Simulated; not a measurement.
# Na on Ag(100): change of the work function

How does one ordered layer of Na (hollow site) change the work function of Ag(100), and what dipole does each adsorbate carry?

Method: plane-wave DFT, PBE, built-in PAW.

**1. The structure**

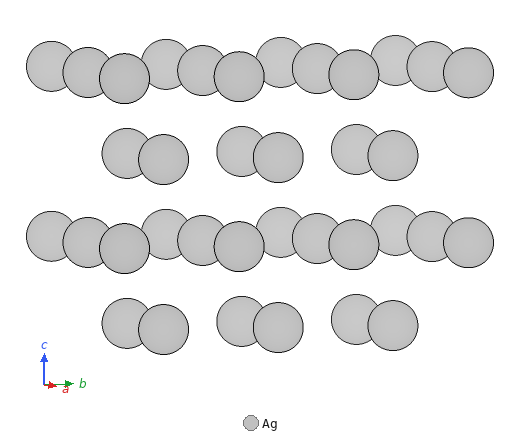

Start, viewed from the side, with the c axis up; silver light grey. 2×3×1 cells are drawn. Some periodic images of atoms are drawn too.

The cell holds 4 atoms: 4 Ag. Its edges and angles: a = 2.892 Å, b = 2.892 Å, c = 24.135 Å, α = 90.0°, β = 90.0°, γ = 90.0°. Vacuum lies along c.

**2. The clean slab**

The bare slab comes first, as the zero from which every change is counted. The two lowest layers are held at bulk places and the upper ones relax. The dipole correction removes the false field that a one-sided slab makes across the periodic vacuum, so each face gets a flat vacuum level of its own.

Contents of input.yaml:

```yaml
crystal:
  lattice:
    - [2.8920667351, 0.0, 0.0]
    - [0.0, 2.8920667351, 0.0]
    - [0.0, 0.0, 24.135]
  atoms:
    - { symbol: Ag, position: [0.5, 0.5, 0.3729024239] }
    - { symbol: Ag, position: [0.0, 0.0, 0.4576341413] }
    - { symbol: Ag, position: [0.5, 0.5, 0.5423658587] }
    - { symbol: Ag, position: [0.0, 0.0, 0.6270975761] }
kpoints:
  mp_grid: { grid: [12, 12, 1] }
hamiltonian:
  xc: pbe
scf:
  occupations: { method: fermi_dirac, width: 0.1 }
  convergence: { dr2_threshold: 1.0e-08 }
efield:
  axis: 3
  dipole_correction: true
  ramp_position: 0.97
  ramp_width: 0.06
relax:
  f_tol: 0.02
  max_steps: 60
  constraints: [{ sites: [0, 1] }]
output:
  write_potential: true
  write_density: true
  volumetric_format: npy
```

The run is started by

```sh
$ dft run input.yaml --threads 4 --pin off --max-ram 6144MiB --backend cpu --events-out ev --progress --plain --runs-dir out
```

Numbers of over 12 decimals in the logs are rounded to 6 here.

Output:

```text
Engine: dft, aarch64-unknown-linux-gnu
Pseudopotentials: kind: paw
Pseudopotential: Ag, paw, valence charge 19, recommended cutoff 420 eV (normal), Ag.paw
Functional definition: PBE
  parameter kappa = 0.804
  parameter beta = 0.066725
  exchange = pbe_x(kappa = kappa, mu = beta*pi^2/3)
  correlation = pbe_c(beta = beta)
Crystal: 4 atoms, lattice volume = 201.866 Å³
Basis set: ecut = 420 eV, 3917 PW (Γ), exchange–correlation on 40×40×324 points (8 copies of the dense FFT grid, shifted against one another)
Bands: 46, of which v1, the nominal top of the filled ones, is band 38 counted from 1 (37 counted from 0)
Symmetry: 8 space group operations
k-points: 28 of 144
Non-local potential: Ag, projectors of the file, l = 0: 3, l = 1: 2, l = 2: 2, l = 3: 1
PAW form: soft (Blöchl's): semilocal exchange-correlation on the pseudo side does not see the compensation charge
PAW one-centre angular grid: Ag, 590 points (default); XC on 64 Gauss nodes
Initial density: superposition of atomic densities (neutral atoms: chi_scale 0, normalization atom), corrected by the library's trained network
Initial wavefunctions: pseudopotential atomic-orbital guess
Functional: x = pbe(κ = 0.804, μ = 0.219515), c = pbe(β = 0.066725)
SCF iter   1: F=—  HF=-30361.340084 eV  |F-HF|=—  |Δ(HF+E_count)|=         —  Δρ=9.03e-4  dr2=2.92e-3  ethr=1.77e-3  p=0.000 e·Å  D=3.51e-13 V/Å  ΔV_dip=-0.00 eV  dr2_dipole=4.42e-9  V_vac-E_F(+/−)=4.19/4.19 eV  ⟨swp⟩=7.9  Hψ=5507  notcnv=0  defer=6
efield: sawtooth ramp at fractional position 0.9700 (set: `efield.ramp_position`, or a place that a band, a saddle search or an elastic batch's reference lends), width 0.0600; the density the first Hamiltonian is built on has a dipole p = 0.000 e·Å; the dipole correction subtracts the counter field D = 3.51e-13 V/Å, which shifts the + side's vacuum level by -0.00 eV against the − side's; the planar-averaged density in the ramp window peaks in size at 4.8e-6 e/Å³
preconditioner: auto → LDOS  [metal: Δε(μ)=0.119 eV  Ē_g=9.007 eV  σ=0.100 eV  W_gap=0.28  n_scr=44 (ndim 8)  ℏωp=17.3 eV  f_vac=0.610  D(μ)=1.07/eV (n_scr^D=6)  β→1.0]
SCF iter   2: F=—  HF=-30361.345092 eV  |F-HF|=—  |Δ(HF+E_count)|=   5.01e-3  Δρ=8.96e-4  dr2=1.74e-3  ethr=3.84e-6  p=-0.000 e·Å  D=-7.65e-6 V/Å  ΔV_dip=0.00 eV  dr2_dipole=1.71e-9  V_vac-E_F(+/−)=4.23/4.23 eV  ⟨swp⟩=3.0  Hψ=3082  notcnv=0  defer=35
SCF iter   3: F=—  HF=-30361.344733 eV  |F-HF|=—  |Δ(HF+E_count)|=   3.60e-4  Δρ=3.66e-4  dr2=2.21e-4  ethr=2.29e-6  p=-0.000 e·Å  D=-3.20e-6 V/Å  ΔV_dip=0.00 eV  dr2_dipole=1.41e-9  V_vac-E_F(+/−)=4.23/4.23 eV  ⟨swp⟩=2.1  Hψ=2096  notcnv=0  defer=35
SCF iter   4: F=—  HF=-30361.344692 eV  |F-HF|=—  |Δ(HF+E_count)|=   4.03e-5  Δρ=5.37e-5  dr2=7.54e-6  ethr=2.91e-7  p=-0.000 e·Å  D=-1.94e-6 V/Å  ΔV_dip=0.00 eV  dr2_dipole=2.66e-10  V_vac-E_F(+/−)=4.23/4.23 eV  ⟨swp⟩=2.1  Hψ=1960  notcnv=0  defer=35
SCF iter   5: F=—  HF=-30361.344706 eV  |F-HF|=—  |Δ(HF+E_count)|=   1.38e-5  Δρ=2.23e-5  dr2=1.20e-6  ethr=9.92e-9  p=-0.000 e·Å  D=-8.37e-7 V/Å  ΔV_dip=0.00 eV  dr2_dipole=2.88e-11  V_vac-E_F(+/−)=4.23/4.23 eV  ⟨swp⟩=2.3  Hψ=2137  notcnv=0  defer=35
SCF iter   6: F=—  HF=-30361.344706 eV  |F-HF|=—  |Δ(HF+E_count)|=   1.67e-7  Δρ=7.89e-6  dr2=1.50e-7  ethr=1.58e-9  p=-0.000 e·Å  D=-2.98e-7 V/Å  ΔV_dip=0.00 eV  dr2_dipole=1.03e-12  V_vac-E_F(+/−)=4.23/4.23 eV  ⟨swp⟩=2.0  Hψ=1850  notcnv=0  defer=35
SCF iter   7: F=-30361.344706 eV  HF=-30361.344706 eV  |F-HF|=1.87e-8  |Δ(HF+E_count)|=   2.77e-8  Δρ=2.32e-6  dr2=9.53e-9  ethr=1.32e-11  p=-0.000 e·Å  D=-1.45e-7 V/Å  ΔV_dip=0.00 eV  dr2_dipole=8.73e-14  V_vac-E_F(+/−)=4.23/4.23 eV  ⟨swp⟩=7.4  Hψ=8701  notcnv=0
SCF 1 converged in 7 iterations: F = -30361.344706 eV  dr2 = 9.53e-9
  greatest PAW one-centre occupation: 1.000 electrons in one spin orbital (limit 2), on the Ag atom at site 1 (counted from 0), in its partial waves of l = 0
relax step   1: F+E_penalty+E_count = -30361.34470629 eV  Δ(F+E_penalty+E_count) = +0.000e0 eV  max|allowed force component| = 1.102e-1 eV/Å  Δτ_max = 0.0000 Å  (7 SCF iters, accepted)
Initial density: handed on by an earlier stage of this run
Initial wavefunctions: those handed on with the density
iter 1 solved again at ethr=3.44e-5 eV; its pass at ethr=3.10e-3 eV (dr2=2.61e-2 eV) is discarded
SCF iter   1: F=—  HF=-30361.358109 eV  |F-HF|=—  |Δ(HF+E_count)|=         —  Δρ=3.49e-3  dr2=2.40e-2  ethr=3.44e-5  p=0.000 e·Å  D=1.12e-7 V/Å  ΔV_dip=-0.00 eV  dr2_dipole=3.97e-5  V_vac-E_F(+/−)=4.24/4.24 eV  ⟨swp⟩=2.0  Hψ=5174  notcnv=0  defer=46
efield: sawtooth ramp at fractional position 0.9700 (set: `efield.ramp_position`, or a place that a band, a saddle search or an elastic batch's reference lends), width 0.0600; the density the first Hamiltonian is built on has a dipole p = 0.000 e·Å; the dipole correction subtracts the counter field D = 1.12e-7 V/Å, which shifts the + side's vacuum level by -0.00 eV against the − side's; the planar-averaged density in the ramp window peaks in size at 6.4e-7 e/Å³
preconditioner: auto → LDOS  [metal: Δε(μ)=0.119 eV  Ē_g=8.924 eV  σ=0.100 eV  W_gap=0.29  n_scr=44 (ndim 8)  ℏωp=17.3 eV  f_vac=0.604  D(μ)=1.17/eV (n_scr^D=6)  β→1.0]
SCF iter   2: F=—  HF=-30361.356349 eV  |F-HF|=—  |Δ(HF+E_count)|=   1.76e-3  Δρ=2.86e-3  dr2=3.09e-2  ethr=3.16e-5  p=0.002 e·Å  D=1.76e-3 V/Å  ΔV_dip=-0.04 eV  dr2_dipole=4.06e-3  V_vac-E_F(+/−)=4.19/4.23 eV  ⟨swp⟩=2.0  Hψ=2336  notcnv=0  defer=46
SCF iter   3: F=—  HF=-30361.350080 eV  |F-HF|=—  |Δ(HF+E_count)|=   6.27e-3  Δρ=5.21e-4  dr2=9.87e-4  ethr=3.16e-5  p=-0.000 e·Å  D=-2.51e-4 V/Å  ΔV_dip=0.01 eV  dr2_dipole=1.99e-4  V_vac-E_F(+/−)=4.24/4.24 eV  ⟨swp⟩=2.0  Hψ=1949  notcnv=0  defer=46
SCF iter   4: F=—  HF=-30361.350182 eV  |F-HF|=—  |Δ(HF+E_count)|=   1.02e-4  Δρ=6.32e-4  dr2=7.38e-4  ethr=1.30e-6  p=-0.000 e·Å  D=-2.97e-4 V/Å  ΔV_dip=0.01 eV  dr2_dipole=1.08e-7  V_vac-E_F(+/−)=4.24/4.24 eV  ⟨swp⟩=2.0  Hψ=2295  notcnv=0  defer=46
SCF iter   5: F=—  HF=-30361.349986 eV  |F-HF|=—  |Δ(HF+E_count)|=   1.95e-4  Δρ=3.60e-5  dr2=2.35e-6  ethr=9.71e-7  p=-0.001 e·Å  D=-5.46e-4 V/Å  ΔV_dip=0.01 eV  dr2_dipole=2.99e-7  V_vac-E_F(+/−)=4.25/4.24 eV  ⟨swp⟩=2.0  Hψ=2232  notcnv=0  defer=46
SCF iter   6: F=—  HF=-30361.350015 eV  |F-HF|=—  |Δ(HF+E_count)|=   2.86e-5  Δρ=1.30e-5  dr2=3.16e-7  ethr=3.10e-9  p=-0.001 e·Å  D=-5.70e-4 V/Å  ΔV_dip=0.01 eV  dr2_dipole=1.51e-8  V_vac-E_F(+/−)=4.25/4.24 eV  ⟨swp⟩=3.0  Hψ=2323  notcnv=0  defer=49
SCF iter   7: F=—  HF=-30361.350015 eV  |F-HF|=—  |Δ(HF+E_count)|=   3.22e-7  Δρ=3.74e-6  dr2=3.72e-8  ethr=4.15e-10  p=-0.001 e·Å  D=-5.79e-4 V/Å  ΔV_dip=0.01 eV  dr2_dipole=1.29e-9  V_vac-E_F(+/−)=4.25/4.24 eV  ⟨swp⟩=2.0  Hψ=1866  notcnv=0  defer=51
SCF iter   8: F=-30361.350015 eV  HF=-30361.350015 eV  |F-HF|=1.02e-8  |Δ(HF+E_count)|=   2.01e-8  Δρ=1.51e-6  dr2=4.03e-9  ethr=1.32e-11  p=-0.001 e·Å  D=-5.85e-4 V/Å  ΔV_dip=0.01 eV  dr2_dipole=9.62e-11  V_vac-E_F(+/−)=4.25/4.24 eV  ⟨swp⟩=9.0  Hψ=8007  notcnv=0
SCF 2 converged in 8 iterations: F = -30361.350015 eV  dr2 = 4.03e-9
relax step   2: F+E_penalty+E_count = -30361.35001537 eV  Δ(F+E_penalty+E_count) = -5.309e-3 eV  max|allowed force component| = 8.596e-2 eV/Å  Δτ_max = 0.1538 Å  (8 SCF iters, accepted)
SCF iter   1: F=—  HF=-30361.354388 eV  |F-HF|=—  |Δ(HF+E_count)|=         —  Δρ=1.45e-3  dr2=4.45e-3  ethr=5.34e-5  p=-0.001 e·Å  D=-5.85e-4 V/Å  ΔV_dip=0.01 eV  dr2_dipole=5.19e-5  V_vac-E_F(+/−)=4.25/4.23 eV  ⟨swp⟩=4.6  Hψ=3474  notcnv=0  defer=50
efield: sawtooth ramp at fractional position 0.9700 (set: `efield.ramp_position`, or a place that a band, a saddle search or an elastic batch's reference lends), width 0.0600; the density the first Hamiltonian is built on has a dipole p = -0.001 e·Å; the dipole correction subtracts the counter field D = -5.85e-4 V/Å, which shifts the + side's vacuum level by +0.01 eV against the − side's; the planar-averaged density in the ramp window peaks in size at 4.0e-7 e/Å³
preconditioner: auto → LDOS  [metal: Δε(μ)=0.130 eV  Ē_g=8.950 eV  σ=0.100 eV  W_gap=0.31  n_scr=44 (ndim 8)  ℏωp=17.3 eV  f_vac=0.606  D(μ)=1.11/eV (n_scr^D=6)  β→1.0]
SCF iter   2: F=—  HF=-30361.354274 eV  |F-HF|=—  |Δ(HF+E_count)|=   1.14e-4  Δρ=1.33e-3  dr2=5.72e-3  ethr=5.85e-6  p=-0.002 e·Å  D=-1.43e-3 V/Å  ΔV_dip=0.03 eV  dr2_dipole=3.82e-4  V_vac-E_F(+/−)=4.27/4.24 eV  ⟨swp⟩=2.3  Hψ=2617  notcnv=0  defer=50
SCF iter   3: F=—  HF=-30361.353009 eV  |F-HF|=—  |Δ(HF+E_count)|=   1.26e-3  Δρ=2.74e-4  dr2=1.68e-4  ethr=5.85e-6  p=-0.001 e·Å  D=-4.82e-4 V/Å  ΔV_dip=0.01 eV  dr2_dipole=1.17e-5  V_vac-E_F(+/−)=4.25/4.23 eV  ⟨swp⟩=2.0  Hψ=2030  notcnv=0  defer=50
SCF iter   4: F=—  HF=-30361.353011 eV  |F-HF|=—  |Δ(HF+E_count)|=   1.58e-6  Δρ=2.42e-4  dr2=1.03e-4  ethr=2.21e-7  p=-0.001 e·Å  D=-5.04e-4 V/Å  ΔV_dip=0.01 eV  dr2_dipole=3.86e-8  V_vac-E_F(+/−)=4.25/4.23 eV  ⟨swp⟩=2.6  Hψ=2285  notcnv=0  defer=50
SCF iter   5: F=—  HF=-30361.352989 eV  |F-HF|=—  |Δ(HF+E_count)|=   2.17e-5  Δρ=8.74e-5  dr2=1.41e-5  ethr=1.35e-7  p=-0.001 e·Å  D=-4.56e-4 V/Å  ΔV_dip=0.01 eV  dr2_dipole=8.83e-9  V_vac-E_F(+/−)=4.24/4.23 eV  ⟨swp⟩=2.0  Hψ=1676  notcnv=0  defer=50
SCF iter   6: F=—  HF=-30361.352999 eV  |F-HF|=—  |Δ(HF+E_count)|=   1.02e-5  Δρ=2.30e-5  dr2=1.02e-6  ethr=1.86e-8  p=-0.000 e·Å  D=-4.19e-4 V/Å  ΔV_dip=0.01 eV  dr2_dipole=2.19e-8  V_vac-E_F(+/−)=4.24/4.23 eV  ⟨swp⟩=2.0  Hψ=2110  notcnv=0  defer=50
SCF iter   7: F=—  HF=-30361.352989 eV  |F-HF|=—  |Δ(HF+E_count)|=   1.01e-5  Δρ=4.56e-6  dr2=5.35e-8  ethr=1.34e-9  p=-0.000 e·Å  D=-4.08e-4 V/Å  ΔV_dip=0.01 eV  dr2_dipole=6.94e-9  V_vac-E_F(+/−)=4.24/4.23 eV  ⟨swp⟩=2.0  Hψ=2053  notcnv=0  defer=50
SCF iter   8: F=-30361.352989 eV  HF=-30361.352989 eV  |F-HF|=3.06e-10  |Δ(HF+E_count)|=   3.55e-9  Δρ=1.26e-6  dr2=3.95e-9  ethr=1.32e-11  p=-0.000 e·Å  D=-4.02e-4 V/Å  ΔV_dip=0.01 eV  dr2_dipole=2.70e-10  V_vac-E_F(+/−)=4.24/4.23 eV  ⟨swp⟩=9.1  Hψ=8152  notcnv=0
SCF 3 converged in 8 iterations: F = -30361.352989 eV  dr2 = 3.95e-9
relax step   3: F+E_penalty+E_count = -30361.35298904 eV  Δ(F+E_penalty+E_count) = -2.974e-3 eV  max|allowed force component| = 6.064e-3 eV/Å  Δτ_max = 0.0609 Å  (8 SCF iters, accepted)
NSCF: frozen V_eff on 28 k-points
the band table was solved once a step of the walk had ended and its energy, with any forces and stress, was formed, with the checks that follow a solve (6827 applications of the Hamiltonian). They found nothing against the state; the energy, forces and stress were not computed again (output.eigenvalues in the input reference)
WARN: The output density's exchange-correlation potential varies sharply where the density is thin. Do not read a vacuum level from v_tot or v_xc, or from such a field of the output density. On a cell that repeats whose density bears no net charge and no dipole along the vacuum's axis use v_es (v_loc + v_h of the components); under efield.dipole_correction with no amplitude use v_es + v_field, which holds any externa [...]
SCF converged after 8 iterations
Free energy (F): -30361.352989 eV
Harris-Foulkes:  -30361.352989 eV  (|F-HF|=3.06e-10)
Internal energy: -30361.314367 eV  (E = F + TS)
E sigma→0 (E₀):  -30361.333678 eV
Entropy (-TS):   -0.038622 eV (-9.655 meV/atom)
Fermi energy:    3.092469 eV
Dipole field:    D = -0.000380 V/Å  (p = -0.000424 e·Å, saw-weighted, corrected)
Work function:   Φ+ = 4.2431 eV   Φ− = 4.2339 eV
Levels:          The Fermi level and band energies are counted from a zero that moves with the ramp; work functions are not
--- Per-component energies (eV) ---
  E_band       = -2008.033151
  E_kinetic    = 2108.706537
  E_local      = -119496.474417  (includes V_loc(G=0)·N_el)
  E_nonlocal   = 321.284068
  E_hartree    = 58822.081403
  E_xc         = -737.592717
  E_vxc        = -936.881144  (∫ρ·V_xc dr)
  E_paw        = -15609.609588  (= ΣΔE_a)
  E_vpaw       = -1648.829281  (= ΣTr[D̂ρ^β])
  E_aug_tail   = 0.001303  (compensation charges beyond the density's cutoff)
  E_efield     = 0.000000  (sawtooth field / dipole correction)
  E_vefield    = 0.001127  (∫n·V_field dr)
  E_ewald      = 44230.289044
  E_smearing   = -0.038622  (= −TS)
  E_closure    = -0.000000  (closes the sum)
  Σ components = -30361.352989   (vs F -30361.352989, Δ=0.00e0)
--- Forces (eV/Å), atoms counted from 1 ---
  atom   1  Ag    -0.00000000     0.00000000    -0.09067581
  atom   2  Ag    -0.00000000     0.00000000     0.08068784
  atom   3  Ag     0.00000000     0.00000000     0.00606429
  atom   4  Ag    -0.00000000     0.00000000     0.00391756
  max |Σ_I F_I| component: 6.12e-6 eV/Å
--- Band table (eV; the first three rows and the last of 28) ---
  k-point 0: bands = [... 34 lower, 0.0459, 0.1262, 0.1943, 0.1943, 0.4083, 2.8425, 4.3409, 7.1872, ... 4 higher]
  k-point 1: bands = [... 34 lower, -0.0926, -0.0274, 0.0815, 0.2166, 0.7221, 3.0451, 4.6143, 7.3181, ... 4 higher]
  k-point 2: bands = [... 34 lower, -0.1400, -0.1245, 0.0515, 0.2137, 1.2303, 3.5782, 5.3249, 7.6855, ... 4 higher]
  k-point 27: bands = [... 34 lower, 0.5700, 0.5876, 5.5749, 5.5749, 7.4400, 7.4400, 9.8432, 9.8432, ... 4 higher]
--- Relaxed structure (3 steps of the walk, 3 accepted, 0 SCFs on fresh bases) ---
  F+E_penalty+E_count = -30361.35298904 eV   max|allowed force component| = 6.064e-3 eV/Å
  atoms:
    - { symbol: Ag, position: [0.5, 0.5, 0.3729024239] }
    - { symbol: Ag, position: [0.0, 0.0, 0.4576341413] }
    - { symbol: Ag, position: [0.5, 0.5, 0.544976] }
    - { symbol: Ag, position: [0, 0.0, 0.630949] }
```

Wall time 17 s (4 threads of Arm Neoverse V2, shared host); peak memory 0.56 GiB.

The steps of the relaxation:

```csv
step,energy less that of the first step (eV),largest force component (eV/Å)
1,0.0000,0.1102
2,-0.0053,0.0860
3,-0.0083,0.0061
```

Forces are held to the 8 operations that the run works with; a distortion that breaks them can't arise in this run.

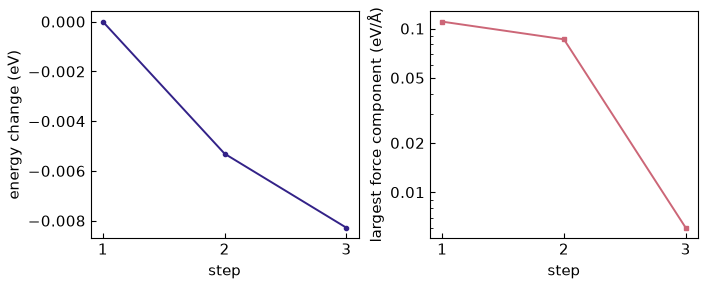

Energy and largest force along the relaxation.

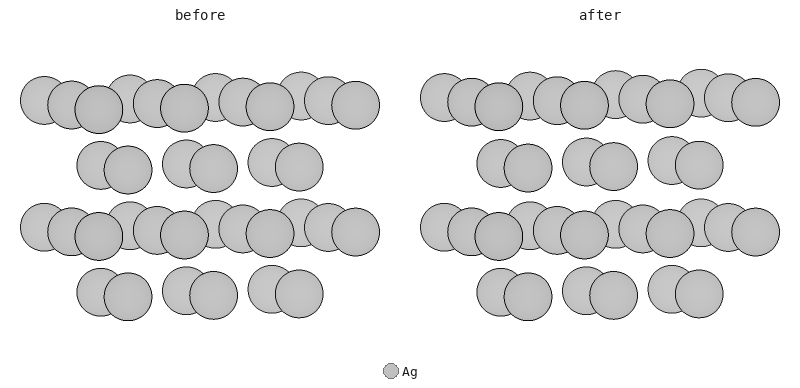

The structure before and after the relaxation, drawn at the same scale.

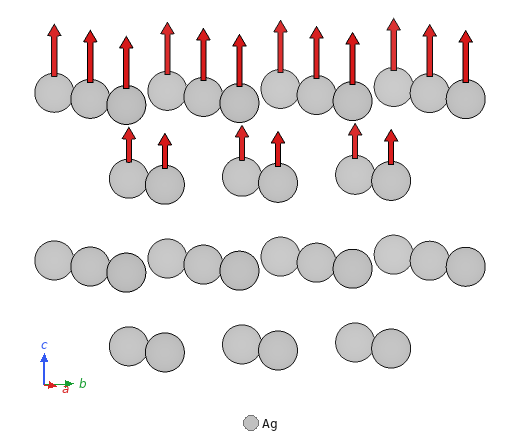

Displacements in the relaxation, exaggerated; the longest in the cell stands for 0.09 Å. 2×3×1 cells are drawn. Some periodic images of atoms are drawn too.

The atoms that moved most (Å):

```csv
atom,dx,dy,dz,length
Ag4,0.000,0.000,0.093,0.093
Ag3,0.000,0.000,0.063,0.063
```

Final coordinates:

```xyz
4
Lattice="2.8921 0.0000 0.0000 0.0000 2.8921 0.0000 0.0000 0.0000 24.1350" Properties=species:S:1:pos:R:3
Ag    1.4460    1.4460    9.0000
Ag    0.0000    0.0000   11.0450
Ag    1.4460    1.4460   13.1530
Ag    0.0000    0.0000   15.2279
```

Numbers from this step:

```
energy at zero smearing   : -30361.3337 eV
work function, upper face : 4.243 eV
dipole along the normal   : -4.24e-4 e·Å
```

Running mean over 2.045 Å of the planar mean; the ramp of the sawtooth is left out. The electron's electrostatic potential energy less the Fermi level by z:

```csv
z (Å),electron's electrostatic potential energy less the Fermi level (eV)
4,4.23
6,4.18
8,-1.25
10,-5.98
12,-5.59
14,-5.79
16,-2.77
18,4.16
20,4.24
```

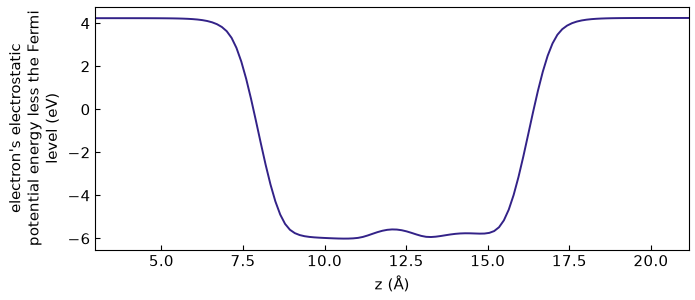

Electron's electrostatic potential energy less the Fermi level against z.

The relaxation took 3 steps and lowered the energy by 0.0083 eV; the largest force on the free atoms ends at 0.0061 eV/Å.

The work function of the upper face is 4.24 eV.

(Continued in part 2 of 2.)

[Logs are printed without paths, hosts, clocks, repeated set-up lines and the standing remarks that a program may print on its own settings, such as how far it seeks lower states.]

[Hosts, paths, dates, database ids (printed as entryN), source tags and the programs' standing remarks are cut or masked in the printed files.]

[Maps of the electrostatic potential energy from the program leave out the sawtooth potential of an applied field or a dipole correction, so their vacuum need not be flat; planar profiles and work functions include it.]
